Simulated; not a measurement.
# Moving the knobs of a GW run on HfSeS (2H monolayer (Janus))

A base run on HfSeS (2H monolayer (Janus)), then changed inputs.

Program: an electronic-structure code. Level of theory: G0W0 on PBE, plane waves, PAW. Results are calculated unless marked as measured.

### Step 1. The structure

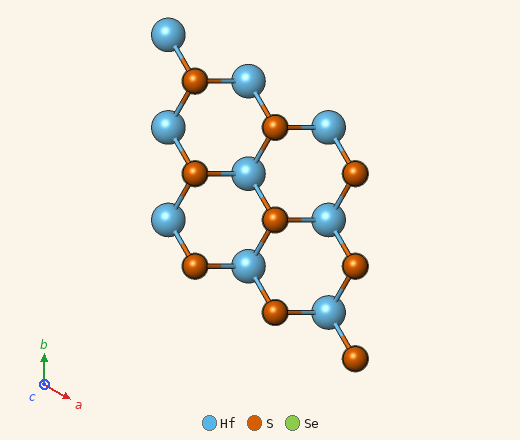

Start, viewed from above; hafnium blue, sulfur orange, selenium green. 3×3×1 cells are drawn.

The cell holds 3 atoms: 1 Hf, 1 S and 1 Se. Its edges and angles: a = 3.612 Å, b = 3.612 Å, c = 29.700 Å, α = 90.0°, β = 90.0°, γ = 120.0°. Vacuum lies along c.

Coordinates:

```cif
data_structure
_symmetry_space_group_name_H-M 'P 1'
_symmetry_Int_Tables_number 1
_cell_length_a 3.6118
_cell_length_b 3.6118
_cell_length_c 29.7000
_cell_angle_alpha 90.000
_cell_angle_beta 90.000
_cell_angle_gamma 120.000
_cell_volume 335.53
loop_
_atom_site_label
_atom_site_type_symbol
_atom_site_fract_x
_atom_site_fract_y
_atom_site_fract_z
_atom_site_occupancy
Hf1 Hf 0.33333 0.66667 0.50392 1
S2 S 0.66667 0.33333 0.55456 1
Se3 Se 0.66667 0.33333 0.44544 1
```

The structure was relaxed with PBE. The runs that relaxed it are not among those shown. Spin-orbit coupling is left out unless a step names it. The default PAW set here is soft_2. Its files were made with PBE. The Coulomb interaction is cut off across the vacuum.

### Step 2. The base run: 6×6×1 mesh, 207 empty bands, screening to 42 eV

G0W0 replaces the xc potential by the self-energy, built once from these orbitals. Only a window of levels is corrected, while the sums run over the empty bands that the input names.

Input file input.yaml:

```yaml
crystal:
  lattice:
    - [3.6118095784, 0.0, 0.0]
    - [-1.8059047892, 3.1279188485, 0.0]
    - [0.0, 0.0, 29.7]
  atoms:
    - { symbol: Hf, position: [0.3333333333, 0.6666666667, 0.5039189621] }
    - { symbol: S, position: [0.6666666667, 0.3333333333, 0.5545646135] }
    - { symbol: Se, position: [0.6666666667, 0.3333333333, 0.4454353865] }
  periodic: [true, true, false]
kpoints:
  mp_grid: { grid: [6, 6, 1] }
hamiltonian:
  xc: pbe
scf:
  occupations: { method: fixed }
gw:
  n_empty_bands: 207
  ecut_chi: 42.0
  qp_bands: [v2, c2]
  qp_kpoints: band_edges
  screening: { model: contour_deformation }
```

On the command line:

```sh
$ dft run input.yaml --threads 8 --pin off --max-ram 13824MiB --backend cpu --events-out ev --progress --plain --runs-dir out
```

Numbers of over 12 decimals in the logs are rounded to 6 here.

What it wrote:

```text
Engine: dft, aarch64-unknown-linux-gnu
Pseudopotentials: kind: paw
Pseudopotential: Hf, paw, valence charge 26, recommended cutoff 420 eV (normal), Hf.paw
Pseudopotential: S, paw, valence charge 6, recommended cutoff 420 eV (normal), S.paw
Pseudopotential: Se, paw, valence charge 16, recommended cutoff 420 eV (normal), Se.paw
Functional definition: PBE
  parameter kappa = 0.804
  parameter beta = 0.066725
  exchange = pbe_x(kappa = kappa, mu = beta*pi^2/3)
  correlation = pbe_c(beta = beta)
Crystal: 3 atoms, lattice volume = 335.534 Å³
Basis set: ecut = 420 eV, 6435 PW (Γ)
Bands: 29, of which v1, the nominal top of the filled ones, is band 24 counted from 1 (23 counted from 0)
Symmetry: 6 space group operations
Space group: P3m1 (ITA 156), of the structure as read, at distance tolerance 6.9e-5 Å
k-points: 7 of 36 (time reversal used)
Non-local potential: Hf, projectors of the file, l = 0: 3, l = 1: 2, l = 2: 2, l = 3: 3
Non-local potential: S, projectors of the file, l = 0: 2, l = 1: 2, l = 2: 2
Non-local potential: Se, projectors of the file, l = 0: 2, l = 1: 2, l = 2: 3, l = 3: 1
PAW form: soft (Blöchl's): semilocal exchange-correlation on the pseudo side does not see the compensation charge
PAW one-centre angular grid: Hf, 590 points (default); XC on 64 Gauss nodes
PAW one-centre angular grid: S, 110 points (default); XC on 64 Gauss nodes
PAW one-centre angular grid: Se, 590 points (default); XC on 64 Gauss nodes
Initial density: superposition of atomic densities (neutral atoms: chi_scale 0, normalization atom), corrected by the library's trained network
Initial wavefunctions: pseudopotential atomic-orbital guess
Functional: x = pbe(κ = 0.804, μ = 0.219515), c = pbe(β = 0.066725)
SCF iter   1: F=—  HF=-22096.283075 eV  |F-HF|=—  |Δ(HF+E_count)|=         —  Δρ=1.83e-3  dr2=3.60e-2  ethr=1.77e-3  ⟨swp⟩=6.9  Hψ=905  notcnv=0  defer=19
preconditioner: auto → Resta (q_TF=auto, 1.973 Å⁻¹)  ε∞=1.9  [insulator: Δε(μ)=1.062 eV  Ē_g=11.851 eV  n_scr=18 (ndim 8)  ℏωp=11.1 eV  f_vac=0.773  ε∞_Penn≈1.9  vacuum switching on, ρ_ref=1.0e-2 e/Å³]
SCF iter   2: F=—  HF=-22096.299213 eV  |F-HF|=—  |Δ(HF+E_count)|=   1.61e-2  Δρ=2.06e-3  dr2=1.25e-1  ethr=7.50e-5  ⟨swp⟩=4.4  Hψ=554  notcnv=0  defer=21
SCF iter   3: F=—  HF=-22096.288679 eV  |F-HF|=—  |Δ(HF+E_count)|=   1.05e-2  Δρ=8.11e-4  dr2=3.57e-3  ethr=7.50e-5  ⟨swp⟩=3.9  Hψ=294  notcnv=0  defer=21
SCF iter   4: F=—  HF=-22096.290540 eV  |F-HF|=—  |Δ(HF+E_count)|=   1.86e-3  Δρ=4.24e-4  dr2=2.48e-3  ethr=7.44e-6  ⟨swp⟩=4.1  Hψ=445  notcnv=0  defer=21
SCF iter   5: F=—  HF=-22096.290193 eV  |F-HF|=—  |Δ(HF+E_count)|=   3.47e-4  Δρ=1.00e-4  dr2=5.10e-5  ethr=5.17e-6  ⟨swp⟩=2.1  Hψ=254  notcnv=0  defer=20
[...]
E_nonlocal   = -1811.718031
  E_hartree    = 59650.279232
  E_xc         = -500.795679
  E_vxc        = -451.011792  (∫ρ·V_xc dr)
  E_paw        = -9437.842944  (= ΣΔE_a)
  E_vpaw       = 1640.084629  (= ΣTr[D̂ρ^β])
  E_aug_tail   = -0.000572  (compensation charges beyond the density's cutoff)
  E_ewald      = 49994.047040
  E_smearing   = -0.000000  (= −TS)
  E_closure    = 0.000000  (closes the sum)
  Σ components = -22096.290201   (vs F -22096.290201, Δ=0.00e0)
--- Band table (eV; the first three rows and the last of 7) ---
  k-point 0: bands = [... 20 lower, -8.1648, -6.9621, -6.5834, -6.5834, -3.9806, -2.4678, -2.4678, -2.3294, ... 1 higher]
  k-point 1: bands = [... 20 lower, -8.0903, -7.6682, -6.8755, -6.6886, -4.5703, -2.6708, -2.5048, -2.2705, ... 1 higher]
  k-point 2: bands = [... 20 lower, -8.9345, -8.2384, -6.9845, -6.8511, -5.4883, -2.3700, -2.2664, -1.6840, ... 1 higher]
  k-point 6: bands = [... 20 lower, -9.1564, -8.9635, -8.1813, -7.0396, -4.7235, -3.2629, -1.2035, -1.0671, ... 1 higher]
--- G₀W₀: contour deformation, 7 samples at zero and on the imaginary axis and 2 off it, 36 q-points, 207 empty bands' worth ---
  eigenvalues of the whole cell's RPA ε∞ on this k-mesh (on a slab, of 1 + 4πα/V) = 1.1707, 3.1734, 3.1734; static W/v taken at q = 0 is 0.518478
  bands read: the sum over 231 bands ends inside a degenerate multiplet in 1 slot, whose members it reads at an even weight; the widest, k=0: bands 231 to 232 (counted from 1) at 1/2 each
  gw.qp_kpoints: band_edges: 7 of 7 stored k-points solved, in 1 pass; an edge of the gap read off the rows below is read off those points alone
  `?` marks the rows in doubt; gw_qp.tsv's column doubts and the gw_qp event give each row's grounds
    ik  band        ε_KS         Σx   Σc(E_QP)       V_xc       Z   E_QP_lin       E_QP  E_QP is
     0    23     -6.5834   -17.8530     1.6487   -16.0014  0.7110    -6.7887    -6.7863  root
     0    24     -6.5834   -17.8530     1.6487   -16.0014  0.7110    -6.7887    -6.7863  root
     0    25     -3.9806    -9.8695    -4.3595   -14.9804  0.6913    -3.1835    -3.2292  root
     0    26     -2.4678   -11.7827    -3.8143   -16.4919  0.7309    -1.4649    -1.5730  root ?
     1    23     -6.8755   -17.6428     1.7527   -15.6467  0.7045    -7.1228    -7.1189  root
     1    24     -6.6886   -17.3434     2.2589   -14.7002  0.7046    -7.0833    -7.0729  root
     1    25     -4.5703   -10.1099    -4.1675   -15.0069  0.6932    -3.7872    -3.8408  root
     1    26     -2.6708   -10.5338    -3.9172   -15.2897  0.7214    -1.7651    -1.8321  root
     2    23     -6.9845   -17.7134     1.9803   -15.4391  0.7022    -7.2845    -7.2784  root
[...]
2    26     -2.3700   -11.4868    -4.8286   -17.2322  0.7049    -1.3454    -1.4533  root ?
[...]
3    26     -2.0471   -11.9956    -5.2804   -18.2121  0.6890    -0.9911    -1.1110  root ?
[...]
5    26     -2.4416   -10.8197    -5.0704   -16.7661  0.7180    -1.4553    -1.5657  root ?
     6    23     -8.1813   -17.4238     2.8038   -14.2003  0.6561    -8.5845    -8.6010  root
     6    24     -7.0396   -18.1124     2.4473   -15.3321  0.6890    -7.3812    -7.3727  root
     6    25     -4.7235   -10.1860    -4.1617   -15.0614  0.6980    -3.9566    -4.0098  root
     6    26     -3.2629   -10.0416    -4.9705   -15.8828  0.7648    -2.2978    -2.3921  root
[key lines of the parts left out:]
SCF converged after 9 iterations
Free energy (F): -22096.290201 eV
Fermi energy:    -6.583422 eV
```

Wall time 39 s (8 threads of Arm Neoverse V1, shared host); peak memory 3.1 GiB.

Numbers from this step:

* bands summed: 231
* plane waves in the screening matrix: 181
* q-points in the mesh: 36
* G0W0 gap on the mesh: 1.802 eV
* k of the valence top: 0, 0, 0
* k of the conduction bottom: 0, -0.5, 0
* starting gap on the mesh: 1.015 eV
* Z at the valence top: 0.7110
* Z at the conduction bottom: 0.7205
* least direct G0W0 gap on the computed points: 2.242 eV

The gap on the mesh goes from 1.02 eV to 1.80 eV, a correction of +0.79 eV. Between the two edge states, bare exchange in place of the xc potential would open the gap by 5.90 eV, and correlation takes back 5.11 eV.

### Step 3. Variant: frequency model

input.yaml: that of step 2 with these lines changed.

```diff
@@ -21,2 +21,2 @@
   qp_kpoints: band_edges
-  screening: { model: contour_deformation }
+  screening: { model: godby_needs }
```

What it wrote:

```text
[...]
Crystal: 3 atoms, lattice volume = 335.534 Å³
Basis set: ecut = 420 eV, 6435 PW (Γ)
Bands: 29, of which v1, the nominal top of the filled ones, is band 24 counted from 1 (23 counted from 0)
[... 1 set-up line as in the run before ...]
[...]
k-points: 7 of 36 (time reversal used)
[...]
SCF iter   1: F=—  HF=-22096.283075 eV  |F-HF|=—  |Δ(HF+E_count)|=         —  Δρ=1.83e-3  dr2=3.60e-2  ethr=1.77e-3  ⟨swp⟩=6.9  Hψ=905  notcnv=0  defer=19
[...]
SCF iter   9: F=-22096.290201 eV  HF=-22096.290201 eV  |F-HF|=6.40e-8  |Δ(HF+E_count)|=   4.13e-8  Δρ=3.39e-6  dr2=7.43e-8  ethr=2.08e-10  ⟨swp⟩=17.9  Hψ=1131  notcnv=0
SCF 1 converged in 9 iterations: F = -22096.290201 eV  dr2 = 7.43e-8
[...]
NSCF: frozen V_eff on 7 k-points
G₀W₀ screening: q 1/7
[... further progress lines ...]
SCF converged after 9 iterations
Free energy (F): -22096.290201 eV
[...]
Internal energy: -22096.290201 eV  (E = F + TS)
E sigma→0 (E₀):  -22096.290201 eV
Fermi energy:    -6.583422 eV
[...]
--- Band table (eV; the first three rows and the last of 7) ---
  k-point 0: bands = [... 20 lower, -8.1648, -6.9621, -6.5834, -6.5834, -3.9806, -2.4678, -2.4678, -2.3294, ... 1 higher]
  k-point 1: bands = [... 20 lower, -8.0903, -7.6682, -6.8755, -6.6886, -4.5703, -2.6708, -2.5048, -2.2705, ... 1 higher]
  k-point 2: bands = [... 20 lower, -8.9345, -8.2384, -6.9845, -6.8511, -5.4883, -2.3700, -2.2664, -1.6840, ... 1 higher]
  k-point 6: bands = [... 20 lower, -9.1564, -8.9635, -8.1813, -7.0396, -4.7235, -3.2629, -1.2035, -1.0671, ... 1 higher]
--- G₀W₀: ω_p = 38.3214 eV, 36 q-points, 207 empty bands' worth ---
[...]
GN-PPA: 611062/1548061 pairs with Re ω̃² < 0 across q-mesh
[...]
0    23     -6.5834   -17.8530     1.5916   -16.0014  0.7899    -6.8439    -6.8434  root
     0    24     -6.5834   -17.8530     1.5916   -16.0014  0.7899    -6.8439    -6.8434  root
     0    25     -3.9806    -9.8695    -4.2288   -14.9804  0.7954    -3.0914    -3.0985  root
     0    26     -2.4678   -11.7827    -3.6568   -16.4919  0.7968    -1.4062    -1.4153  root
     1    23     -6.8755   -17.6428     1.6735   -15.6467  0.7887    -7.1990    -7.1981  root
     1    24     -6.6886   -17.3434     2.1793   -14.7002  0.7881    -7.1542    -7.1524  root
     1    25     -4.5703   -10.1099    -4.0571   -15.0069  0.7943    -3.7243    -3.7304  root
     1    26     -2.6708   -10.5338    -3.8034   -15.2897  0.8029    -1.7106    -1.7183  root
[...]
6    23     -8.1813   -17.4238     2.6471   -14.2003  0.7781    -8.7609    -8.7577  root
     6    24     -7.0396   -18.1124     2.3531   -15.3321  0.7827    -7.4685    -7.4669  root
     6    25     -4.7235   -10.1860    -4.0658   -15.0614  0.7952    -3.9081    -3.9139  root
     6    26     -3.2629   -10.0416    -4.8851   -15.8828  0.7939    -2.2980    -2.3069  root
```

The job ended after 36 s (8 threads; peak memory 3 GiB).

The G0W0 gap on the mesh is 1.855 eV.

Against the base:

| setting | base | variant |
| --- | --- | --- |
| frequency model | contour deformation | plasmon pole |

| quantity | variant | base |
| --- | --- | --- |
| starting gap on the mesh | 1.015 | 1.015 |
| G0W0 gap on the mesh | 1.855 | 1.802 |
| least direct G0W0 gap on the computed points | 2.306 | 2.242 |
| Z at the valence top | 0.790 | 0.711 |
| Z at the conduction bottom | 0.800 | 0.720 |

### Step 4. Results

| Item | Value |
| --- | --- |
| base | 1.80 eV, 39 s |
| frequency model | 1.86 eV, 36 s |

Frequency model: the gap moves by +0.05 eV. All runs here use a coarse mesh and modest cutoffs; they test settings and are not final values. The mesh in the plane is coarse for a sheet; gap and any exciton binding can still move on denser ones. The many-body steps are scalar-relativistic: spin-orbit coupling is not in them.

[Paths, hosts, dates, memory and timing lines, banners, echoed tables and standing remarks are left out of the program output.]

[Logs are printed without paths, hosts, clocks, repeated set-up lines and the standing remarks that a program may print on its own settings, such as how far it seeks lower states.]

[Runs of the session that timed out or met a known fault of the program may be left out.]

[Cells called generated may have been cut or substituted from an entry of the Crystallography Open Database or the Materials Project.]

[Hosts, paths, dates, database ids (printed as entryN), source tags and the programs' standing remarks are cut or masked in the printed files.]
